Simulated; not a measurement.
# Single-point calculation, with input and output: ZrTaN

System: ZrTaN (3 atoms in the cell).
Method: DFT PBE, scalar-relativistic, plane waves, PAW, spin-polarised.

The structure was made by a generator, so it may or may not be a known phase. Figures and captions count atoms from 1; the log counts them from 0 in places.

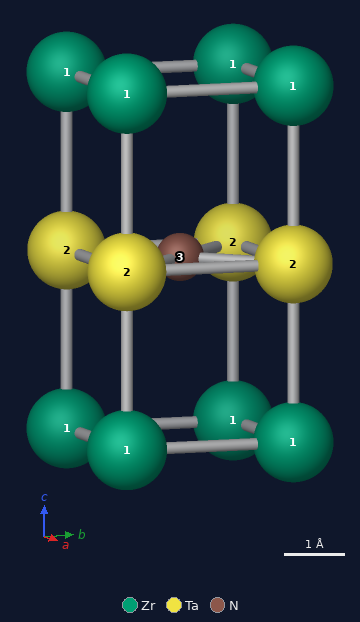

Figure 1. The input geometry (ball-and-stick view of the cell of the calculation, seen slightly off an axis; atoms are numbered from 1 in the order of the input). An atom can appear more than once, as a periodic image.

## Results in brief

| quantity | value |
| --- | --- |
| outcome | converged |
| space group (tolerance 0.01 Å) | P4/mmm (123) |
| electrons treated | 30 |
| free energy | −14500.0273 eV |
| Fermi energy | 13.792 eV |
| gap on the k-point mesh | none (metallic) |
| net moment of the cell | 0.00 μB |
| integrated absolute moment | 0.00 μB |
| pressure | 0.05 GPa |
| largest force (length of the vector) | under 0.001 eV/Å |
| hardware | 1 thread of Arm Neoverse V1, 24 GiB of memory available, shared host |
| wall time | 8.7 s |
| peak memory | 0.35 GiB |

## Notes

The program warns: some starting moments were not kept. Spin–orbit coupling is left out, which matters for Ta.

## The input
```yaml
crystal:
  lattice:
    - [2.9741313831, 0.0, 0.0]
    - [0.0, 2.9741313831, 0.0]
    - [0.0, 0.0, 6.0402662721]
  atoms:
    - { symbol: Zr, position: [0.0, 0.0, 0.0] }
    - { symbol: Ta, position: [0.0, 0.0, 0.5], spin: 1.0 }
    - { symbol: "N", position: [0.5, 0.5, 0.5] }
basis:
  ecutwfc: 420
kpoints:
  mp_grid: { grid: [6, 6, 4] }
hamiltonian:
  xc: pbe
scf:
  occupations: { method: gaussian, width: 0.1 }
  lower_state_search: "off"
output:
  forces: true
  stress: true
  eigenvalues: true
  populations: true
magnetization:
  spin_polarized: true
```

Command:
```bash
dft run input.yaml --threads 1 --pin off --max-ram 2560MiB --backend cpu --events-out ev --progress --plain --runs-dir out
```

## The program's output
```
Engine: dft, aarch64-unknown-linux-gnu
Pseudopotentials: kind: paw
Pseudopotential: Zr, paw, valence charge 12, recommended cutoff 420 eV (normal), Zr.paw
Pseudopotential: Ta, paw, valence charge 13, recommended cutoff 420 eV (normal), Ta.paw
Pseudopotential: N, paw, valence charge 5, recommended cutoff 420 eV (normal), N.paw
Functional definition: PBE
  parameter kappa = 0.804
  parameter beta = 0.06672455060314922
  exchange = pbe_x(kappa = kappa, mu = beta*pi^2/3)
  correlation = pbe_c(beta = beta)
Crystal: 3 atoms, lattice volume = 53.429 Å³
Basis set: ecut = 420 eV, 1009 PW (Γ), exchange–correlation on 40×40×90 points (8 copies of the dense FFT grid, shifted against one another)
Bands: 20, of which v1, the nominal top of the filled ones, is band 15 counted from 1 (14 counted from 0)
Symmetry: 16 space group operations
Space group: P4/mmm (ITA 123), of the structure as read, at distance tolerance 3.8e-5 Å
Magnetic group: BNS 123.339 (UNI 999), of the structure as read, at distance tolerance 3.8e-5 Å
k-points: 30 of 144
Non-local potential: Zr, projectors of the file, l = 0: 3, l = 1: 2, l = 2: 2, l = 3: 2
Non-local potential: Ta, projectors of the file, l = 0: 3, l = 1: 2, l = 2: 2, l = 3: 1
Non-local potential: N, projectors of the file, l = 0: 2, l = 1: 2, l = 2: 1
PAW form: soft (Blöchl's): semilocal exchange-correlation on the pseudo side does not see the compensation charge
PAW one-centre angular grid: Zr, 590 points (default); XC on 64 Gauss nodes
PAW one-centre angular grid: Ta, 590 points (default); XC on 64 Gauss nodes
PAW one-centre angular grid: N, 110 points (default); XC on 64 Gauss nodes
Initial density: superposition of atomic densities (chi_scale 0.1, normalization cell, long waves kept (reshape's long-wave potential 0.30 eV rms))
Starting moments: Σ|m| = 1 μB on 1 of 3 sites
Initial wavefunctions: pseudopotential atomic-orbital guess
Functional: x = pbe(κ = 0.804, μ = 0.2195149727645171), c = pbe(β = 0.06672455060314922)
SCF iter   1: F=—  HF=-14504.265723 eV  |F-HF|=—  |Δ(HF+E_count)|=         —  Δρ=7.03e-2 (↑7.03e-2 ↓5.20e-2)  dr2=3.54e1  dr2_m=3.20e-1  M=0.075 μB ∫|m|=0.139 μB  β_m=0.30  ethr=3.10e-3  ⟨swp⟩=5.1  Hψ=5006  notcnv=0
preconditioner: auto → Kerker (q_TF=auto, 2.478 Å⁻¹)  [metal: Δε(μ)=0.022 eV  Ē_g=5.985 eV  σ=0.100 eV  W_gap=0.12  n_scr=16 (ndim 8)  ℏωp=19.0 eV  f_vac=0.000  D(μ)=1.78/eV (n_scr^D=16)]
spin=Collinear: Kerker preconditioning applied to the charge; magnetization (m = ρ↑ − ρ↓) channel mixes plain (no charge-response kernel on spin).
SCF iter   2: F=—  HF=-14501.577999 eV  |F-HF|=—  |Δ(HF+E_count)|=    2.69e0  Δρ=4.55e-2 (↑4.55e-2 ↓3.14e-2)  dr2=1.45e1  dr2_m=1.63e-1  M=0.044 μB ∫|m|=0.126 μB  β_m=0.30  ethr=3.10e-3  ⟨swp⟩=2.6  Hψ=2163  notcnv=0  defer=29
SCF iter   3: F=—  HF=-14500.146726 eV  |F-HF|=—  |Δ(HF+E_count)|=    1.43e0  Δρ=2.31e-2 (↑1.47e-2 ↓2.31e-2)  dr2=6.80e-1  dr2_m=6.81e-2  M=0.113 μB ∫|m|=0.183 μB  β_m=0.30  ethr=3.10e-3  ⟨swp⟩=3.6  Hψ=2815  notcnv=0  defer=26
SCF iter   4: F=—  HF=-14500.078566 eV  |F-HF|=—  |Δ(HF+E_count)|=   6.82e-2  Δρ=1.40e-2 (↑1.18e-2 ↓1.40e-2)  dr2=2.71e-1  dr2_m=4.10e-2  M=0.051 μB ∫|m|=0.125 μB  β_m=0.30  ethr=2.27e-3  ⟨swp⟩=2.2  Hψ=1864  notcnv=0  defer=12
SCF iter   5: F=—  HF=-14500.021087 eV  |F-HF|=—  |Δ(HF+E_count)|=   5.75e-2  Δρ=8.68e-3 (↑8.68e-3 ↓6.18e-3)  dr2=6.03e-2  dr2_m=2.18e-2  M=0.039 μB ∫|m|=0.104 μB  β_m=0.30  ethr=9.03e-4  ⟨swp⟩=2.1  Hψ=2064  notcnv=0  defer=13
SCF iter   6: F=—  HF=-14500.019774 eV  |F-HF|=—  |Δ(HF+E_count)|=   1.31e-3  Δρ=5.39e-3 (↑5.39e-3 ↓5.10e-3)  dr2=4.57e-3  dr2_m=1.11e-2  M=0.040 μB ∫|m|=0.094 μB  β_m=0.30  ethr=2.01e-4  ⟨swp⟩=1.1  Hψ=1660  notcnv=0  defer=12
SCF iter   7: F=—  HF=-14500.024111 eV  |F-HF|=—  |Δ(HF+E_count)|=   4.34e-3  Δρ=3.86e-3 (↑3.24e-3 ↓3.86e-3)  dr2=1.87e-3  dr2_m=5.97e-3  M=0.033 μB ∫|m|=0.082 μB  β_m=0.30  ethr=1.52e-5  ⟨swp⟩=2.1  Hψ=1554  notcnv=0  defer=12
Mixer restart at iter 7: flushing history
spin-set hold released at iteration 7 (site moments contracting): the magnetisation degrees of freedom join the quasi-Newton model from the next iteration; the mixer history was flushed
SCF iter   8: F=—  HF=-14500.025201 eV  |F-HF|=—  |Δ(HF+E_count)|=   1.09e-3  Δρ=2.73e-3 (↑2.54e-3 ↓2.73e-3)  dr2=2.96e-4  dr2_m=3.34e-3  M=0.025 μB ∫|m|=0.069 μB  β_m=0.65  ethr=6.25e-6  ⟨swp⟩=1.5  Hψ=1301  notcnv=0  defer=12
SCF iter   9: F=—  HF=-14500.027165 eV  |F-HF|=—  |Δ(HF+E_count)|=   1.96e-3  Δρ=8.73e-4 (↑3.58e-4 ↓8.73e-4)  dr2=4.31e-4  dr2_m=1.43e-4  M=0.005 μB ∫|m|=0.032 μB  β_m=0.63  ethr=9.88e-7  ⟨swp⟩=2.1  Hψ=1649  notcnv=0  defer=12
SCF iter  10: F=—  HF=-14500.027254 eV  |F-HF|=—  |Δ(HF+E_count)|=   8.88e-5  Δρ=2.56e-4 (↑2.56e-4 ↓2.36e-4)  dr2=1.86e-6  dr2_m=2.92e-5  M=-0.000 μB ∫|m|=0.020 μB  β_m=0.81  ethr=9.88e-7  ⟨swp⟩=2.0  Hψ=1512  notcnv=0  defer=12
SCF iter  11: F=—  HF=-14500.027279 eV  |F-HF|=—  |Δ(HF+E_count)|=   2.48e-5  Δρ=9.10e-5 (↑7.49e-5 ↓9.10e-5)  dr2=6.48e-6  dr2_m=2.79e-6  M=-0.002 μB ∫|m|=0.008 μB  β_m=0.86  ethr=6.20e-9  ⟨swp⟩=3.0  Hψ=2482  notcnv=0  defer=12
SCF iter  12: F=—  HF=-14500.027284 eV  |F-HF|=—  |Δ(HF+E_count)|=   5.64e-6  Δρ=2.95e-5 (↑2.95e-5 ↓2.52e-5)  dr2=7.71e-8  dr2_m=3.49e-7  M=-0.003 μB ∫|m|=0.003 μB  β_m=0.93  ethr=3.33e-10  ⟨swp⟩=5.0  Hψ=6428  notcnv=0
iter 13 did not close the SCF: its close was put off for a magnetic moment that had not settled (scf_convergence_deferred on its scf_iter line)
SCF iter  13: F=-14500.027285 eV  HF=-14500.027285 eV  |F-HF|=1.47e-7  |Δ(HF+E_count)|=   7.98e-7  Δρ=1.46e-5 (↑1.40e-5 ↓1.46e-5)  dr2=7.78e-9  dr2_m=9.85e-8  M=-0.002 μB ∫|m|=0.002 μB  β_m=0.96  ethr=2.57e-10  ⟨swp⟩=5.4  Hψ=5030  notcnv=0
iter 14 did not close the SCF: its close was put off for a magnetic moment that had not settled (scf_convergence_deferred on its scf_iter line)
SCF iter  14: F=-14500.027286 eV  HF=-14500.027286 eV  |F-HF|=1.93e-8  |Δ(HF+E_count)|=   4.05e-7  Δρ=4.25e-6 (↑4.25e-6 ↓4.12e-6)  dr2=8.65e-10  dr2_m=8.43e-9  M=-0.001 μB ∫|m|=0.001 μB  β_m=0.98  ethr=2.59e-11  ⟨swp⟩=2.0  Hψ=4388  notcnv=0
iter 15 did not close the SCF: its close was put off for a magnetic moment that had not settled (scf_convergence_deferred on its scf_iter line)
SCF iter  15: F=-14500.027286 eV  HF=-14500.027286 eV  |F-HF|=5.06e-10  |Δ(HF+E_count)|=   5.40e-8  Δρ=7.22e-7 (↑7.22e-7 ↓6.32e-7)  dr2=1.25e-10  dr2_m=2.03e-10  M=-0.000 μB ∫|m|=0.000 μB  β_m=0.99  ethr=2.88e-12  ⟨swp⟩=1.1  Hψ=4230  notcnv=0
SCF iter  16: F=-14500.027286 eV  HF=-14500.027286 eV  |F-HF|=9.09e-12  |Δ(HF+E_count)|=   1.34e-9  Δρ=1.32e-7 (↑1.32e-7 ↓1.09e-7)  dr2=4.34e-12  dr2_m=6.03e-12  M=-0.000 μB ∫|m|=0.000 μB  ethr=1.00e-12  ⟨swp⟩=1.0  Hψ=3510  notcnv=0
WARN: the starting moments were not kept: the SCF closed with an absolute magnetisation of 1.0e-5 μB, where they sum to 1 μB in size (1 site). That is at most 0.1 of that sum. Measured as dr2_m measures the in/out step, that magnetisation stands 1.0e-11 eV from none, at or under the dr2_threshold of 1.0e-7 eV: it is no larger than a step whose dr2_m would equal this threshold. The system may hold no moment; this SCF shows only that its start led to no more than that. To try another start: raise the starting moments (crystal.atoms[].spin, magnetization.per_species, magnetization.initial_magnetization, or on a non-collinear deck that types none of these the spinor_matrix: blocks that start its atoms; where the total moment is fixed, keep their sum and leave initial_magnetization as it is; typed ones take the place of any that the run laid by itself, positive ones on a crystal's lanthanoids without a Hubbard term where scf.initial_density.shell_occupations: [] is typed) or, if the notice of its spin-set hold's release reads "site moments contracting" or "site moments show no strong build", lengthen the hold (scf.mixing.spin_hold: { on: { confirm: 4 } }). Each may lead to a state that holds a moment. A second SCF, from the converged charge density, with the starting moments and any scf.initial_density.shell_occupations laid on it anew, would have followed, and was not run: the deck does not ask for one (magnetization.retry_lost_moments is false, the default). To let it run, set magnetization.retry_lost_moments: true and run the deck again, where that key's refused combinations let it; where memory then withholds it, that run's warning says so.
SCF 1 converged in 16 iterations: F = -14500.027286 eV  dr2 = 4.34e-12
  greatest PAW one-centre occupation: 0.999 electrons in one spin orbital (limit 2), on the Ta atom at site 1 (counted from 0), in its partial waves of l = 0
```

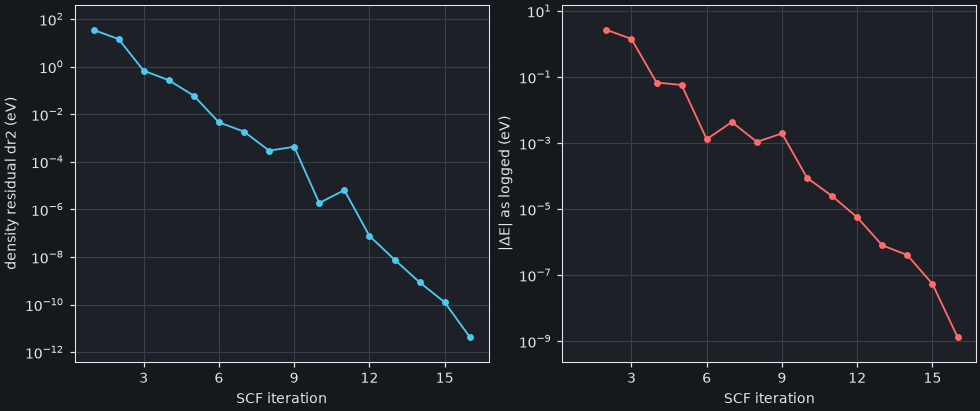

Figure 2. Convergence of the self-consistent field: density residual dr2 and size of the energy change against the SCF iteration. The residual comes down, with one marked jump up, by a factor of about 3, at step 11.

```
SCF converged after 16 iterations
Magnetization: -0.0000 μB (15.0000 up, 15.0000 down)
Absolute magnetization: 0.0000 μB (∫|ρ↑−ρ↓|, with the PAW one-centre terms)
Spin contamination: 0.0000 ħ² per cell (⟨S²⟩ above its minimum at these occupations)
Per-site moments (μB) at R_I (Å): [(-3.6520572577151707e-6, 1.22682919552875), (2.8251772008262807e-7, 0.867499243516016), (-7.888501569364173e-7, 0.867499243516016)]
Free energy (F): -14500.027286 eV
Harris-Foulkes:  -14500.027286 eV  (|F-HF|=9.09e-12)
Internal energy: -14500.014157 eV  (E = F + TS)
E sigma→0 (E₀):  -14500.020722 eV
Entropy (-TS):   -0.013128 eV (-4.376 meV/atom)
Fermi energy:    13.791679 eV
--- Per-component energies (eV) ---
  E_band       = -263.938209
  E_kinetic    = 827.199442
  E_local      = -1764.037647  (includes V_loc(G=0)·N_el)
  E_nonlocal   = 142.840604
  E_hartree    = 606.149094
  E_xc         = -438.542263
  E_vxc        = -469.192803  (∫ρ·V_xc dr)
  E_paw        = -11478.345631  (= ΣΔE_a)
  E_vpaw       = -213.046303  (= ΣTr[D̂ρ^β])
  E_aug_tail   = 0.000300  (compensation charges beyond the density's cutoff)
  E_ewald      = -2395.278057
  E_smearing   = -0.013128  (= −TS)
  E_closure    = 0.000000  (closes the sum)
  Σ components = -14500.027286   (vs F -14500.027286, Δ=0.00e0)
--- Forces (eV/Å), atoms counted from 1 ---
  atom   1  Zr    -0.00000000     0.00000000     0.00000000
  atom   2  Ta    -0.00000000     0.00000000     0.00000000
  atom   3  N      0.00000000     0.00000000     0.00000000
  max |Σ_I F_I| component: 1.16e-29 eV/Å
--- Stress (GPa, compression-positive) ---
        0.027452       0.000000       0.000000
        0.000000       0.027452       0.000000
        0.000000       0.000000       0.107041
  P = ⅓ Tr σ = 0.0540 GPa (0.540 kbar)
--- Band table (eV; the first three rows and the last of 60) ---
  k-point 0 ↑: bands = ["-54.7606", "-35.0084", "-21.1920", "-21.1547", "-21.1547", "-13.1581", "-12.5057", "-12.5057", "-2.9568", "9.1539", "9.2524", "10.4942", "11.1069", "11.1069", "11.6403", "12.6079", "15.2084", "15.2084", "16.3227", "16.7747"]
  k-point 1 ↑: bands = ["-54.7606", "-35.0085", "-21.1877", "-21.1547", "-21.1547", "-13.1718", "-12.5058", "-12.5058", "-2.9505", "8.5245", "10.3363", "10.5127", "11.1033", "11.1033", "11.7213", "12.5702", "15.4276", "15.4276", "15.6445", "16.3245"]
  k-point 2 ↑: bands = ["-54.7606", "-35.0087", "-21.1834", "-21.1547", "-21.1547", "-13.1855", "-12.5060", "-12.5060", "-2.9443", "8.3015", "10.5318", "11.1003", "11.1003", "11.4643", "11.5522", "12.5320", "14.4712", "15.7405", "15.7405", "16.3263"]
  k-point 29 ↓: bands = ["-54.6927", "-34.7922", "-21.7029", "-21.7029", "-21.0582", "-13.3412", "-13.3412", "-12.9569", "-2.2895", "9.5968", "9.5968", "10.3862", "12.2200", "12.3978", "12.3978", "14.0224", "14.0224", "14.4910", "15.5170", "19.1823"]
--- Löwdin populations: 3 sites ---
  site symbol       q [e]    m [muB]
     0     Zr     11.8486    -0.0000
     1     Ta     12.3725     0.0000
     2      N      5.6690    -0.0000
  spilling = 0.003661 (of n_electrons = 30.000000)
```

## File populations.tsv
```
# site	symbol	l	j	q_up	q_dn
# orbitals = lowdin
# n_electrons = 30.000000
# spilling = 0.003661
0	Zr	0_4S	-	0.973472	0.973472
0	Zr	0_5S	-	0.413245	0.413246
0	Zr	1_4P	-	2.981960	2.981960
0	Zr	2_4D	-	1.555640	1.555647
1	Ta	0_5S	-	0.976819	0.976819
1	Ta	0_6S	-	0.350315	0.350315
1	Ta	1_5P	-	2.990478	2.990478
1	Ta	2_5D	-	1.868655	1.868655
2	N	0_2S	-	0.768934	0.768934
2	N	1_2P	-	2.065570	2.065571
```
